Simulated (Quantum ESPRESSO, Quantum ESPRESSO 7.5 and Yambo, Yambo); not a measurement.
## Excitons of MoS2 (2H monolayer) on ever denser meshes

Wanted: excitons and ε₂ of MoS2 (2H monolayer), with cost.

Calculated with Quantum ESPRESSO 7.5 and Yambo 5.3.0; PBE and many-body steps on it, plane waves.

## (1) The starting structure

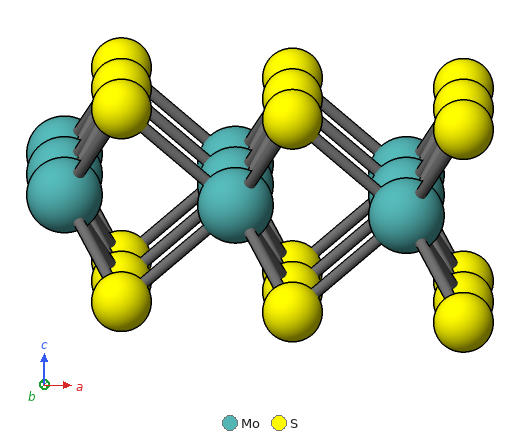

The cell as given, nearly edge on (molybdenum teal, sulfur yellow). 3×3×1 cells are drawn.

The cell holds 3 atoms: 1 Mo and 2 S. Cell: a = 3.185 Å, b = 3.185 Å, c = 16.000 Å, α = 90.0°, β = 90.0°, γ = 120.0°. It derives from  ([{'formula': 'MoS2', 'spacegroup': 194, 'source': 'prototype of the bulk crystal'}]). Vacuum lies along c.

The structure was relaxed with PBE. The runs that relaxed it are not among those shown.

## (2) Empty states on the mesh, 9×9×1 mesh, 109 bands

This step: Quantum ESPRESSO 7.5; DFT, PBE, plane waves, norm-conserving pseudopotentials.

The sums over transitions need many empty states on a uniform mesh; this step solves for them.

The input, pw.in:

```
&control
  calculation = 'nscf'
  prefix = 'x'
  outdir = 'o'
  pseudo_dir = 'pseudo'
/
&system
  ibrav = 0
  nat = 3
  ntyp = 2
  ecutwfc = 72.0
  nbnd = 109
  force_symmorphic = .true.
/
&electrons
  conv_thr = 1e-9
  electron_maxstep = 80
  diago_full_acc = .true.
  diago_thr_init = 5e-6
/
ATOMIC_SPECIES
  Mo 95.95 Mo.upf
  S 32.06 S.upf
CELL_PARAMETERS angstrom
  3.1851871550 -0.0000000002 0.0000000000
  -1.5925935773 2.7584529921 0.0000000000
  0.0000000000 0.0000000000 16.0000000000
ATOMIC_POSITIONS crystal
  Mo 0.3333333333 0.6666666667 0.5000000000
  S 0.6666666667 0.3333333333 0.5976878830
  S 0.6666666667 0.3333333333 0.4023121170
K_POINTS automatic
  9 9 1 0 0 0
```

Launch:

```console
OMP_NUM_THREADS=1 mpirun -n 16 pw.x -nk 4 -in pw.in > pw.out
```

Output:

```text
Program PWSCF v.7.5 starts

     This program is part of the open-source Quantum ESPRESSO suite
     for quantum simulation of materials; please cite
         "P. Giannozzi et al., J. Phys.:Condens. Matter 21 395502 (2009);
         "P. Giannozzi et al., J. Phys.:Condens. Matter 29 465901 (2017);
         "P. Giannozzi et al., J. Chem. Phys. 152 154105 (2020);
     in publications or presentations arising from this work. More details at

     Atomic positions and unit cell read from directory:
     o/x.save/

     Message from routine setup:
[...]
k = 0.0000 0.2566 0.0000 (  9774 PWs)   bands (ev):

[...]
36.1719  37.0062  37.1908  37.3829  37.7383  37.8584  38.4142  38.8268
    39.1122  39.3451  39.5891  40.1536  41.0150  41.0599  41.2651  42.0525
    42.5084  42.6512  43.0476  43.3893  43.4279

          k = 0.0000 0.3849 0.0000 (  9806 PWs)   bands (ev):

     [... further k-points ...]

     highest occupied, lowest unoccupied level (ev):     0.2653    1.9226

     XML data file, pseudopotentials, collected wavefunctions

=------------------------------------------------------------------------------=
   JOB DONE.
=------------------------------------------------------------------------------=
```

It took 10 s on 16 MPI ranks of AMD EPYC 7R43, shared host; peak memory 1.2 GiB.

This step gave:

| Quantity | Value |
| --- | --- |
| gap | 1.657 eV |
| k of the valence top | 0, 0, 0 |
| k of the conduction bottom | 0.3333, 0.3333, 0 |
| least direct gap | 1.676 eV |
| k points computed | 12 |
| lowest point of the top converged band, above the valence top | 42.68 eV |

On this mesh the gap is 1.657 eV.

The density comes from a self-consistent run that is not shown.

## (3) Conversion and set-up

This step: Yambo 5.3.0; conversion and set-up on PBE, plane waves, norm-conserving pseudopotentials.

The states are converted to the many-body program's format and the q mesh is built.

Launch:

```console
(cd o/x.save; p2y > p2y.log; mv SAVE ../..); yambo > setup.log
```

Output:

```text
 Yambo, version 5.3.0

 [02] CORE Variables Setup
 =========================

  [02.01] Unit cells
  ==================

  Cell kind             :  HCP
  Atoms in the cell     :  Mo  S
  number of Mo atoms    :  1
  number of S  atoms    :  2

  List of atomic masses
  Mass of Mo    :  95.95000
  Mass of S     :  32.06000

  List of atomic coordinates    : [cc]
  Mo1       : -0.48993E-10   3.4751       15.118      order 1
  S1       :   3.00957   1.73757  18.07146  order 2
  S2       :   3.00957   1.73757  12.16416  order 3

[...]
K/Q-points units:
 rlu = crystal or reduced units; cc = cartesian coordinates; iku = interal k-units

 Q [ 1]         [rlu]:  0.000000  0.000000  0.000000
 Q [ 2]         [rlu]: -0.28112E-17  0.11111       0.0000
 Q [ 3]         [rlu]: -0.56224E-17  0.22222       0.0000
[...]
Q [ 8]         [rlu]:  0.111111  0.333333  0.000000
 Q [ 9]         [rlu]:  0.111111  0.444444  0.000000
 Q [10]         [rlu]:  0.222222  0.222222  0.000000
 Q [11]         [rlu]:  0.222222  0.333333  0.000000
 Q [12]         [rlu]:  0.333333  0.333333  0.000000

  [03.01] X indexes
  =================

   [03.01.01] Sigma indexes
   ========================

 [06] Game Over & Game summary
```

## (4) Screening and self-energy, 9×9×1 mesh, 109 bands, screening to 129.3 eV

G0W0 replaces the xc potential by the self-energy, built once from these orbitals. Only a window of levels is corrected, while the sums run over the empty bands that the input names.

This step: G0W0 on PBE, plane waves, norm-conserving pseudopotentials.

The input, gw1.in:

```
HF_and_locXC
gw0
dyson
ppa
em1d
rim_cut
rim_w
RandQpts= 3000000
RandGvec= 100 RL
CUTGeo= "slab z"
RandGvecW= 9 RL
EXXRLvcs= 72 Ry
VXCRLvcs= 288 Ry
Chimod= "HARTREE"
% BndsRnXp
 1 | 109 |
%
NGsBlkXp= 9.5 Ry
% LongDrXp
 1 | 1 | 0 |
%
% GbndRnge
 1 | 109 |
%
DysSolver= "n"
ExtendOut
PPAPntXp= 27.21138 eV
% QPkrange
 1 | 1 | 12 | 15 |
 12 | 12 | 12 | 15 |
%
```

Launch:

```console
OMP_NUM_THREADS=2 mpirun -n 8 yambo -F gw1.in -J gw1 -C gw1 > gw1.log
```

Output:

```text
 Yambo, version 5.3.0

 [02] CORE Variables Setup
 =========================

  [... cell, symmetries and grids as in the set-up ...]

  [02.05] Energies & Occupations
  ==============================

  [X] === General ===
  [X] Electronic Temperature                        :  0.000000  0.000000 [eV K]
  [X] Bosonic    Temperature                        :  0.000000  0.000000 [eV K]
  [X] Finite Temperature mode                       : no
  [X] El. density                                   :  0.18495E+24 [cm-3]
[...]
QP @ state[ 1 ] b range                          :  12  15
  QP @ state[ 2 ] K range                          :  12  12
  QP @ state[ 2 ] b range                          :  12  15
  GF energies kind                                 : Perdew, Burke & Ernzerhof(X)+Perdew, Burke & Ernzerhof(C)
  GF WF`s kind                                     : Perdew, Burke & Ernzerhof(X)+Perdew, Burke & Ernzerhof(C)
  Xs energies kind                                 : Perdew, Burke & Ernzerhof(X)+Perdew, Burke & Ernzerhof(C)
  Xs WF`s kind                                     : Perdew, Burke & Ernzerhof(X)+Perdew, Burke & Ernzerhof(C)

 [14] Game Over & Game summary
```

Numbers from this step:

- G0W0 gap on the points computed: 2.621 eV
- starting gap on the mesh: 1.657 eV
- k of the valence top: 0.3333, 0.3333, 0
- k of the conduction bottom: 0.3333, 0.3333, 0
- least direct G0W0 gap on the computed points: 2.621 eV

The gap on the mesh goes from 1.66 eV to 2.62 eV, a correction of +0.96 eV.

The gap opens by 0.964 eV; the next steps shift the empty bands rigidly by 0.945 eV, the correction at the start's least direct gap. The exciton steps add spin-orbit coupling, which this shift does not hold.

## (5) Empty states on the mesh, 9×9×1 mesh, 58 bands

This step: Quantum ESPRESSO 7.5; DFT, PBE with spin-orbit coupling, plane waves, norm-conserving pseudopotentials.

pw.in, as its differences from that of step 2:

```diff
@@ -11,4 +11,6 @@
   ecutwfc = 72.0
-  nbnd = 109
+  nbnd = 58
   force_symmorphic = .true.
+  noncolin = .true.
+  lspinorb = .true.
 /
```

Launch:

```console
OMP_NUM_THREADS=1 mpirun -n 16 pw.x -nk 4 -in pw.in > pw.out
```

Output:

```text
[banner, memory and clock lines left out]
Program PWSCF v.7.5 starts

     Atomic positions and unit cell read from directory:
     o/x.save/

     Message from routine setup:
     using ibrav=0 with symmetry is DISCOURAGED, use correct ibrav instead

     bravais-lattice index     =            0
     lattice parameter (alat)  =       6.0191  a.u.
     unit-cell volume          =     948.6743 (a.u.)^3
     number of atoms/cell      =            3
     number of atomic types    =            2
     number of electrons       =        26.00
[...]
13.1119  13.1120

          k = 0.0000 0.1283 0.0000 (  9744 PWs)   bands (ev):

[...]
13.1132  13.1132

          k = 0.0000 0.2566 0.0000 (  9774 PWs)   bands (ev):

[...]
8.8895   8.8895   9.5454   9.5454   9.7803   9.7803  10.2776  10.2776
    11.5494  11.5494  12.0558  12.0558  12.5175  12.5175  12.8615  12.8615
    13.5663  13.5666

          k = 0.0000 0.3849 0.0000 (  9806 PWs)   bands (ev):

     [... further k-points ...]

     highest occupied, lowest unoccupied level (ev):     0.3243    1.9221

     XML data file, pseudopotentials, collected wavefunctions
```

Run time: 12 s. Hardware: 16 MPI ranks; peak memory 1.4 GiB; 3.2 min of CPU time.

Numbers from this step:

```yaml
gap: 1.598 eV
k_of_the_valence_top: 0.3333, 0.3333, 0
k_of_the_conduction_bottom: 0.3333, 0.3333, 0
least_direct_gap: 1.598 eV
k_points_computed: 12
lowest_point_of_the_top_converged_band_above_the_valence_top: 12.55 eV
```

On this mesh the gap is 1.598 eV.

The density comes from a self-consistent run that is not shown, made with spin-orbit coupling and fully relativistic files.

## (6) Conversion and set-up

This step: Yambo 5.3.0; conversion and set-up on PBE with spin-orbit coupling, plane waves, norm-conserving pseudopotentials.

Launch:

```console
(cd o/x.save; p2y > p2y.log; mv SAVE ../..); yambo > setup.log
```

Output:

```text
 Yambo, version 5.3.0

 [02] CORE Variables Setup
 =========================

  [02.01] Unit cells
  ==================

  Cell kind             :  HCP
  Atoms in the cell     :  Mo  S
  number of Mo atoms    :  1
  number of S  atoms    :  2

  List of atomic masses
  Mass of Mo    :  95.95000
  Mass of S     :  32.06000

  List of atomic coordinates    : [cc]
  Mo1       : -0.48993E-10   3.4751       15.118      order 1
  S1       :   3.00957   1.73757  18.07146  order 2
  S2       :   3.00957   1.73757  12.16416  order 3

[...]
K/Q-points units:
 rlu = crystal or reduced units; cc = cartesian coordinates; iku = interal k-units

 Q [ 1]         [rlu]:  0.000000  0.000000  0.000000
 Q [ 2]         [rlu]: -0.28112E-17  0.11111       0.0000
 Q [ 3]         [rlu]: -0.56224E-17  0.22222       0.0000
[...]
Q [ 8]         [rlu]:  0.111111  0.333333  0.000000
 Q [ 9]         [rlu]:  0.111111  0.444444  0.000000
 Q [10]         [rlu]:  0.222222  0.222222  0.000000
 Q [11]         [rlu]:  0.222222  0.333333  0.000000
 Q [12]         [rlu]:  0.333333  0.333333  0.000000

  [03.01] X indexes
  =================

   [03.01.01] Sigma indexes
   ========================

 [06] Game Over & Game summary
```

[end of part 1 of 4]

[Paths, hosts, dates, memory and timing lines, banners, echoed tables and standing remarks are left out of the program output.]

[Logs are printed without paths, hosts, clocks, repeated set-up lines and the standing remarks that a program may print on its own settings, such as how far it seeks lower states.]

[Runs of the session that timed out or met a known fault of the program may be left out.]

[Hosts, paths, dates, database ids (printed as entryN), source tags and the programs' standing remarks are cut or masked in the printed files.]
